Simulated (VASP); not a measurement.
## Efg calculation of PbO₂

System: PbO₂ (P-3m1, 3 atoms in the cell).
Method: Kohn-Sham DFT of a periodic cell, PBE, VASP PAW PBE potentials, recommended, no spin polarisation (VASP 6.6.1).

It belongs to a series of runs on one base structure; here: PAW files in place of LAPW.

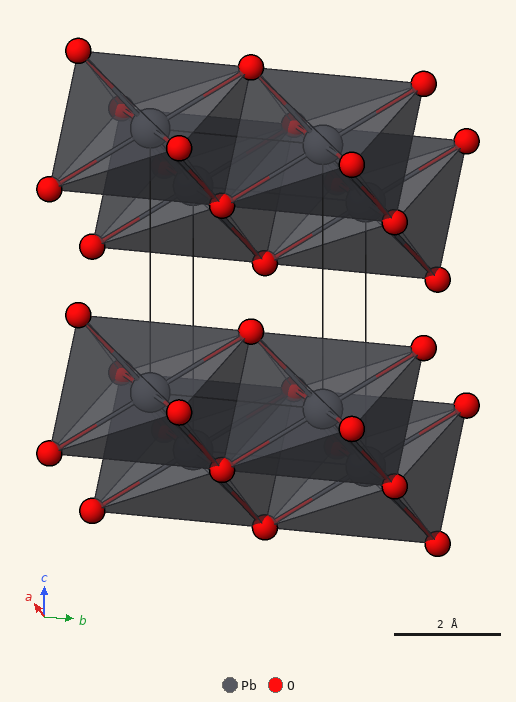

**Figure 1.** The structure as given in the input (polyhedral view of the cell of the calculation, seen at an oblique angle; polyhedra are completed across the faces of the cell).

### Summary

```json
{"quantity": "outcome", "value": "converged"}
{"quantity": "space group (tolerance 0.01 Å)", "value": "P-3m1 (164)"}
{"quantity": "electrons treated", "value": "26"}
{"quantity": "free energy", "value": "−15.6442 eV"}
{"quantity": "Fermi energy of the self-consistent step", "value": "2.066 eV"}
{"quantity": "gap on the k-point mesh", "value": "0.86 eV"}
{"quantity": "pressure", "value": "0.24 GPa"}
{"quantity": "largest force (length of the vector)", "value": "0.035 eV/Å"}
{"quantity": "hardware", "value": "1 thread of AMD EPYC (Zen 3), 64 GiB of memory available, shared host"}
{"quantity": "wall time", "value": "4.2 min"}
{"quantity": "peak memory", "value": "0.27 GiB"}
```

### Remarks

Spin–orbit coupling is left out, which matters for Pb.

### INCAR
```
PREC = Accurate ; ENCUT = 520
EDIFF = 1E-8 ; ISMEAR = -1
SIGMA = 0.05 ; LREAL = False
LASPH = True ; NELM = 100
ALGO = Fast ; ISIF = 2
LWAVE = False ; LCHARG = False
GGA = PE ; LEFG = True
NBANDS = 20
```

### KPOINTS
```
Automatic mesh
0
Gamma
  14 14 8
```

### POSCAR
```
PbO2
1.0
    3.4156144843      0.0000000000      0.0000000000
   -1.7078072422      2.9580089129      0.0000000000
    0.0000000000      0.0000000000      5.3148800054
Pb O
1 2
Direct
    0.0000000000      0.0000000000      0.0000000000
    0.3333333333      0.6666666667      0.1996485799
    0.6666666667      0.3333333333      0.8003514201
```

Launch command:
```bash
cat potpaw_PBE.64/Pb_d/POTCAR potpaw_PBE.64/O/POTCAR > POTCAR
mpirun -np 1 vasp_std > vasp.out
```

### OSZICAR
```
N       E                     dE             d eps       ncg     rms          rms(c)
DAV:   1     0.270440138821E+03    0.27044E+03   -0.13402E+04  6724   0.145E+03
DAV:   2     0.942415585628E+01   -0.26102E+03   -0.24786E+03  7284   0.400E+02
DAV:   3    -0.174523175690E+02   -0.26876E+02   -0.26459E+02  8228   0.136E+02
DAV:   4    -0.183226906389E+02   -0.87037E+00   -0.86904E+00  7276   0.262E+01
DAV:   5    -0.183523736239E+02   -0.29683E-01   -0.29681E-01  8624   0.508E+00    0.944E+00
RMM:   6    -0.157060657817E+02    0.26463E+01   -0.66771E+00  8366   0.178E+01    0.309E+00
RMM:   7    -0.156576808937E+02    0.48385E-01   -0.52091E-01  8299   0.810E+00    0.177E+00
RMM:   8    -0.156431313795E+02    0.14550E-01   -0.15554E-01  8080   0.351E+00    0.315E-01
RMM:   9    -0.156436171623E+02   -0.48578E-03   -0.34826E-02 10709   0.194E+00    0.161E-01
RMM:  10    -0.156444403914E+02   -0.82323E-03   -0.10766E-02  8796   0.820E-01    0.158E-01
RMM:  11    -0.156442272003E+02    0.21319E-03   -0.17674E-03  9196   0.440E-01    0.411E-02
RMM:  12    -0.156442402987E+02   -0.13098E-04   -0.68789E-04  9672   0.231E-01    0.917E-03
RMM:  13    -0.156442452310E+02   -0.49323E-05   -0.99503E-05 10677   0.939E-02    0.792E-03
RMM:  14    -0.156442459990E+02   -0.76803E-06   -0.20391E-05 10476   0.316E-02    0.339E-03
RMM:  15    -0.156442461608E+02   -0.16180E-06   -0.33709E-06  9917   0.154E-02    0.456E-04
RMM:  16    -0.156442463149E+02   -0.15406E-06   -0.54316E-07 10100   0.579E-03    0.659E-04
RMM:  17    -0.156442463277E+02   -0.12808E-07   -0.87258E-08  8130   0.261E-03    0.729E-05
RMM:  18    -0.156442463169E+02    0.10797E-07   -0.16917E-08  4626   0.135E-03    0.335E-05
RMM:  19    -0.156442463231E+02   -0.61950E-08   -0.70779E-09  4242   0.104E-03
   1 F= -.15644246E+02 E0= -.15644244E+02  d E =-.536013E-05
```

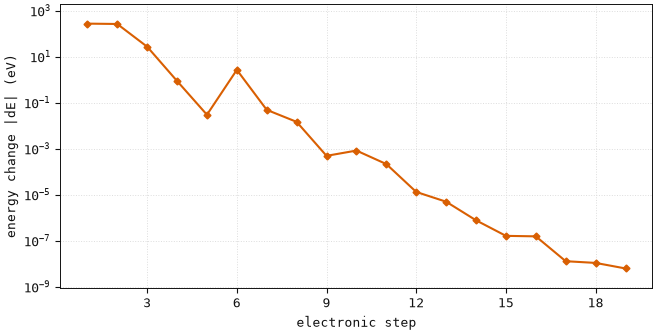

**Figure 2.** Convergence of the self-consistent field: energy change |dE| against the electronic step. It takes 19 electronic steps. The density is held fixed in the first few steps, and dE rises again when its update begins.

### Parts of OUTCAR
```
PREC = Accurate
   ENCUT = 520
   EDIFF = 1E-8
   ISMEAR = -1
   LREAL = False
   LASPH = True
   NELM = 100
   ISIF = 2
   GGA = PE

 ion  position               nearest neighbor table
   1  0.000  0.000  0.000-   2 2.24   3 2.24   2 2.24   3 2.24   3 2.24   2 2.24
   2  0.333  0.667  0.200-   1 2.24   1 2.24   1 2.24
   3  0.667  0.333  0.800-   1 2.24   1 2.24   1 2.24

  LATTYP: Found a hexagonal cell.
 ALAT       =     3.4156144843
 C/A-ratio  =     1.5560538316

  Lattice vectors:

 A1 = (   3.4156144843,   0.0000000000,   0.0000000000)
 A2 = (  -1.7078072422,   2.9580089129,   0.0000000000)
 A3 = (   0.0000000000,   0.0000000000,   5.3148800054)

Analysis of symmetry for initial positions (statically):
=====================================================================
 Subroutine PRICEL returns:
 Original cell was already a primitive cell.

 Routine SETGRP: Setting up the symmetry group for a
 hexagonal supercell.

 Subroutine GETGRP returns: Found 12 space group operations
 (whereof 12 operations were pure point group operations)
 out of a pool of 24 trial point group operations.

The static configuration has the point symmetry D_3d.

Analysis of symmetry for dynamics (positions and initial velocities):
=====================================================================
 Subroutine PRICEL returns:
 Original cell was already a primitive cell.

 Routine SETGRP: Setting up the symmetry group for a
 hexagonal supercell.

 Subroutine GETGRP returns: Found 12 space group operations
 (whereof 12 operations were pure point group operations)
 out of a pool of 24 trial point group operations.

The dynamic configuration has the point symmetry D_3d.

 Subroutine INISYM returns: Found 12 space group operations
 (whereof 12 operations are pure point group operations),
 and found     1 'primitive' translations

----------------------------------------------------------------------------------------

                                     Primitive cell

  volume of cell :      53.6985

  direct lattice vectors                    reciprocal lattice vectors
     3.415614484  0.000000000  0.000000000     0.292773088  0.169032621  0.000000000
    -1.707807242  2.958008913  0.000000000     0.000000000  0.338065242  0.000000000
     0.000000000  0.000000000  5.314880005     0.000000000  0.000000000  0.188151002

  length of vectors
     3.415614484  3.415614484  5.314880005     0.338065242  0.338065242  0.188151002

  position of ions in fractional coordinates (direct lattice)
     0.000000000  0.000000000  0.000000000
     0.333333333  0.666666667  0.199648580
     0.666666667  0.333333333  0.800351420

  ion indices of the primitive-cell ions
   primitive index   ion index
                 1           1
                 2           2
                 3           3

----------------------------------------------------------------------------------------

 KPOINTS: Automatic mesh

Automatic generation of k-mesh.
 Grid dimensions read from file:
 generate k-points for:   14   14    8

 Generating k-lattice:

  Cartesian coordinates                     Fractional coordinates (reciprocal lattice)
     0.020912363  0.012073759  0.000000000     0.071428571  0.000000000  0.000000000
     0.000000000  0.024147517  0.000000000     0.000000000  0.071428571  0.000000000
     0.000000000  0.000000000  0.023518875     0.000000000  0.000000000  0.125000000

  Length of vectors
     0.024147517  0.024147517  0.023518875

  Shift w.r.t. Gamma in fractional coordinates (k-lattice)
     0.000000000  0.000000000  0.000000000

 Subroutine IBZKPT returns following result:
 ===========================================

 Found    168 irreducible k-points:

 Following reciprocal coordinates:
            Coordinates               Weight
  0.000000  0.000000  0.000000      1.000000
  0.071429 -0.000000  0.000000      6.000000
  0.142857  0.000000  0.000000      6.000000
  0.214286 -0.000000  0.000000      6.000000
  0.285714  0.000000  0.000000      6.000000
  0.357143 -0.000000  0.000000      6.000000
  0.428571 -0.000000  0.000000      6.000000
  0.500000  0.000000  0.000000      3.000000
  0.071429  0.071429  0.000000      6.000000
  0.142857  0.071429  0.000000     12.000000
  0.214286  0.071429  0.000000     12.000000
  0.285714  0.071429  0.000000     12.000000
  0.357143  0.071429  0.000000     12.000000
  0.428571  0.071429  0.000000     12.000000
  0.142857  0.142857  0.000000      6.000000
  0.214286  0.142857  0.000000     12.000000
  0.285714  0.142857  0.000000     12.000000
  0.357143  0.142857  0.000000     12.000000
  0.428571  0.142857  0.000000      6.000000
  0.214286  0.214286  0.000000      6.000000
  0.285714  0.214286  0.000000     12.000000
  0.357143  0.214286  0.000000     12.000000
  0.285714  0.285714  0.000000      6.000000
  0.357143  0.285714  0.000000      6.000000
 [... further k-points ...]
   k-points           NKPTS =    168   k-points in BZ     NKDIM =    168   number of bands    NBANDS=     20
   number of dos      NEDOS =    301   number of ions     NIONS =      3
   total plane-waves  NPLWV =  31360
   dimension x,y,z NGX =    28 NGY =   28 NGZ =   40
   dimension x,y,z NGXF=    56 NGYF=   56 NGZF=   80
   ions per type =               1   2
   NGX,Y,Z   is equivalent  to a cutoff of  13.63, 13.63, 12.51 a.u.
   NGXF,Y,Z  is equivalent  to a cutoff of  27.26, 27.26, 25.02 a.u.
 SYSTEM =  unknown system
   PREC   = accura    normal or accurate (medium, high low for compatibility)
   ISTART =      0    job   : 0-new  1-cont  2-samecut
   ICHARG =      2    charge: 1-file 2-atom 10-const
   ISPIN  =      1    spin polarized calculation?
   LNONCOLLINEAR =      F non collinear calculations
   LSORBIT =      F    spin-orbit coupling
   LASPH  =      T    aspherical Exc in radial PAW
   ENCUT  =  520.0 eV  38.22 Ry    6.18 a.u.   6.35  6.35  9.88*2*pi/ulx,y,z
   NELM   =    100;   NELMIN=  2; NELMDL= -5     # of ELM steps
   EDIFF  = 0.1E-07   stopping-criterion for ELM
   LREAL  =      F    real-space projection
   EDIFFG = 0.1E-06   stopping-criterion for IOM
   NSW    =      0    number of steps for IOM
   IBRION =     -1    ionic relax: 0-MD 1-quasi-New 2-CG
   NFREE  =      0    steps in history (QN), initial steepest desc. (CG)
   ISIF   =      2    stress and relaxation
   ISYM   =      2    0-nonsym 1-usesym 2-fastsym
   POTIM  = 0.5000    time-step for ionic-motion
   TEBEG  =    0.0;   TEEND  =   0.0 temperature during run
   PSTRESS=    0.0 pullay stress
   NELECT =      26.0000    total number of electrons
   NUPDOWN=      -1.0000    fix difference up-down
   EMIN   =  10.00;   EMAX   =-10.00  energy-range for DOS
   EFERMI =   0.00;   METHOD = LEGACY
   ISMEAR =    -1;   SIGMA  =   0.05  broadening in eV -4-tet -1-fermi 0-gaus
   EFERMI_NEDOS =   21; number of points for ismear=-14 and -15
   IALGO  =     68    algorithm
   IMIX   =      4    mixing-type and parameters
     AMIX     =   0.40;   BMIX     =  1.00
     AMIX_MAG =   1.60;   BMIX_MAG =  1.00
  volume/ion in A,a.u.               =      17.90       120.79
  Fermi-wavevector in a.u.,A,eV,Ry     =   1.285520  2.429280 22.484451  1.652561
  Thomas-Fermi vector in A             =   2.417649
   LORBIT       =      0    0 simple, 1 ext, 2 COOP (PROOUT), +10 PAW based schemes
   GGA     = PE    functional components
   LHFCALC =     F    Hartree Fock is set to
   AEXX    =    0.0000 exact exchange contribution
   IVDW    =     0    specifies the selected vdW correction
   LEPSILON=     F    determine dielectric tensor
   LRPA    =     F    only Hartree local field effects (RPA)
 non-spin polarized calculation
 RMM-DIIS sequential band-by-band and
  energy-cutoff  :      520.00
  volume of cell :       53.70
 maximum number of plane-waves:      1466
 NGX is ok and might be reduce to    28
   NGX = 13   NGY = 13   NGZ = 19

 number of electron      25.9999995 magnetization

 Free energy of the ion-electron system (eV)
  ---------------------------------------------------
  ext. energy  EPLUGINS =         0.00000000
  ---------------------------------------------------
  free energy    TOTEN  =       -15.64424632 eV

  energy without entropy =      -15.64424096  energy(sigma->0) =      -15.64424364

 E-fermi :   2.0660     XC(G=0):  -9.0983     alpha+bet : -9.7063

 val. band max:        1.4902522594   @ k =   0.3571   0.2143   0.3750
 cond. band min:       2.3485431126   @ k =   0.0000   0.0000   0.0000
 fundamental gap:      0.8582908532
 Fermi energy:         2.0659988107

 k-point     1 :       0.0000    0.0000    0.0000
  band No.  band energies     occupation
      1     -16.2043      2.00000
      2     -14.3997      2.00000
      3     -13.7014      2.00000
      4     -13.7014      2.00000
      5     -13.4214      2.00000
      6     -13.3947      2.00000
      7     -13.3947      2.00000
      8      -3.1021      2.00000
      9       0.3007      2.00000
     10       0.3007      2.00000
     11       1.0878      2.00000
     12       1.0878      2.00000
     13       1.2382      2.00000
     14       2.3485      0.00700
     15       6.8587      0.00000
     16      11.1417      0.00000
     17      11.9771      0.00000
     18      11.9771      0.00000
     19      17.3114      0.00000
     20      18.1930      0.00000

 k-point     2 :       0.0714   -0.0000    0.0000
  band No.  band energies     occupation
      1     -16.1564      2.00000
      2     -14.6152      2.00000
      3     -13.6849      2.00000
      4     -13.5377      2.00000
      5     -13.4179      2.00000
      6     -13.3963      2.00000
      7     -13.3179      2.00000
      8      -3.2113      2.00000
      9       0.1321      2.00000
     10       0.2212      2.00000
     11       0.9384      2.00000
     12       1.1052      2.00000
     13       1.2918      2.00000
     14       2.5900      0.00006
     15       7.0474      0.00000
     16      10.7804      0.00000
     17      12.0574      0.00000
     18      12.0583      0.00000
     19      16.7170      0.00000
     20      18.5475      0.00000

 k-point     3 :       0.1429    0.0000    0.0000
  band No.  band energies     occupation
      1     -16.0231      2.00000
      2     -14.9611      2.00000
      3     -13.6406      2.00000
      4     -13.4912      2.00000
      5     -13.4066      2.00000
      6     -13.3983      2.00000
      7     -12.9449      2.00000
      8      -3.5177      2.00000
      9      -0.2315      2.00000
     10       0.0093      2.00000
     11       0.6622      2.00000
     12       1.1463      2.00000
     13       1.3401      2.00000
     14       3.1395      0.00000
     15       7.5271      0.00000
     16      10.0948      0.00000
     17      12.1478      0.00000
     18      12.2707      0.00000
     19      15.7540      0.00000
     20      18.7248      0.00000

 k-point     4 :       0.2143   -0.0000    0.0000
  band No.  band energies     occupation
      1     -15.8511      2.00000
      2     -15.2432      2.00000
      3     -13.5860      2.00000
      4     -13.5129      2.00000
      5     -13.3903      2.00000
      6     -13.3891      2.00000
      7     -12.5031      2.00000
      8      -3.9557      2.00000
      9      -0.6814      2.00000
     10      -0.2790      2.00000
     11       0.4221      2.00000
     12       1.1955      2.00000
     13       1.3798      2.00000
     14       3.7459      0.00000
     15       8.0518      0.00000
     16       9.5868      0.00000
     17      12.2074      0.00000
     18      12.5441      0.00000
     19      14.8678      0.00000
     20      17.6325      0.00000

 k-point     5 :       0.2857    0.0000    0.0000
  band No.  band energies     occupation
      1     -15.8069      2.00000
      2     -15.2906      2.00000
      3     -13.5491      2.00000
      4     -13.5482      2.00000
      5     -13.3710      2.00000
      6     -13.3552      2.00000
      7     -12.1009      2.00000
      8      -4.4310      2.00000
      9      -1.1700      2.00000
     10      -0.5832      2.00000
     11       0.2950      2.00000
     12       1.2434      2.00000
     13       1.4105      2.00000
     14       4.2449      0.00000
     15       8.2229      0.00000
     16       9.7152      0.00000
     17      12.2565      0.00000
     18      12.7925      0.00000
     19      14.1683      0.00000
     20      16.4840      0.00000

 [... the levels of 18 k-points are left out ...]

 k-point    24 :       0.3571    0.2857    0.0000
  band No.  band energies     occupation
      1     -15.7298      2.00000
      2     -15.5384      2.00000
      3     -13.4866      2.00000
      4     -13.4320      2.00000
      5     -13.3784      2.00000
      6     -12.3620      2.00000
      7     -11.9951      2.00000
      8      -5.5138      2.00000
      9      -1.4396      2.00000
     10      -1.3900      2.00000
     11      -0.5969      2.00000
     12       1.1968      2.00000
     13       1.3162      2.00000
     14       5.1525      0.00000
     15      10.1434      0.00000
     16      10.7771      0.00000
     17      10.9129      0.00000
     18      12.8011      0.00000
     19      14.3460      0.00000
     20      14.5491      0.00000

 [... further k-points ...]

------------------------ aborting loop because EDIFF is reached ----------------------------------------

  FORCE on cell =-STRESS in cart. coord.  units (eV):
  Direction    XX          YY          ZZ          XY          YZ          ZX
  --------------------------------------------------------------------------------------
  -------------------------------------------------------------------------------------
  Total        0.1043353      0.1043353      0.0303199     -0.0000000     -0.0000000     -0.0000000
  in kB        3.1130065      3.1130065      0.9046410     -0.0000000     -0.0000000     -0.0000000
  external PRESSURE =       2.3768847 kB  Pullay stress =       0.0000000 kB

 VOLUME and BASIS-vectors are now :
 -----------------------------------------------------------------------------
  energy-cutoff  :      520.00
  volume of cell :       53.70
      direct lattice vectors                 reciprocal lattice vectors
     3.415614484  0.000000000  0.000000000     0.292773088  0.169032621  0.000000000
    -1.707807242  2.958008913  0.000000000     0.000000000  0.338065242  0.000000000
     0.000000000  0.000000000  5.314880005     0.000000000  0.000000000  0.188151002

 POSITION                                       TOTAL-FORCE (eV/Angst)
 -----------------------------------------------------------------------------------
      0.00000      0.00000      0.00000        -0.000000      0.000000      0.000000
     -0.00000      1.97201      1.06111        -0.000000      0.000000      0.034675
      1.70781      0.98600      4.25377         0.000000     -0.000000     -0.034675
 -----------------------------------------------------------------------------------
    total drift:                                0.000000     -0.000000      0.000000

  FREE ENERGIE OF THE ION-ELECTRON SYSTEM (eV)
  ---------------------------------------------------
  free  energy   TOTEN  =       -15.6442463231 eV

  energy  without entropy=      -15.6442409630  energy(sigma->0) =      -15.64424364

 Electric field gradients (V/A^2)
---------------------------------------------------------------------
 ion       V_xx      V_yy      V_zz      V_xy      V_xz      V_yz
---------------------------------------------------------------------
   1    -134.791  -134.791   269.582     0.000     0.000    -0.000
   2      35.512    35.513   -71.025     0.001     0.000    -0.000
   3      35.512    35.513   -71.025     0.001     0.000    -0.000
---------------------------------------------------------------------

 Electric field gradients after diagonalization (V/A^2)
 (convention: |V_zz| > |V_xx| > |V_yy|)
----------------------------------------------------------------------
 ion       V_xx      V_yy      V_zz     asymmetry (V_yy - V_xx)/ V_zz
----------------------------------------------------------------------
   1    -134.791  -134.791   269.582       0.000
   2      35.514    35.511   -71.025       0.000
   3      35.514    35.511   -71.025       0.000
----------------------------------------------------------------------

           NMR quadrupolar parameters

 Cq : quadrupolar parameter    Cq=e*Q*V_zz/h
 eta: asymmetry parameters     (V_yy - V_xx)/ V_zz
 Q  : nuclear electric quadrupole moment in mb (millibarn)
----------------------------------------------------------------------
 ion       Cq(MHz)       eta       Q (mb)
----------------------------------------------------------------------
   1       0.652       0.000       1.000
   2      -0.172       0.000       1.000
   3      -0.172       0.000       1.000
----------------------------------------------------------------------
```

### CONTCAR
```
PbO2
   1.00000000000000
     3.4156144842999998    0.0000000000000000    0.0000000000000000
    -1.7078072421999999    2.9580089129000000    0.0000000000000000
     0.0000000000000000    0.0000000000000000    5.3148800054000001
  Pb              O
     1     2
Direct
     0.0000000000000000    0.0000000000000000    0.0000000000000000
     0.3333333332999970    0.6666666667000030    0.1996485798999998
     0.6666666667000030    0.3333333332999970    0.8003514201000002

  0.00000000E+00  0.00000000E+00  0.00000000E+00
  0.00000000E+00  0.00000000E+00  0.00000000E+00
  0.00000000E+00  0.00000000E+00  0.00000000E+00
```
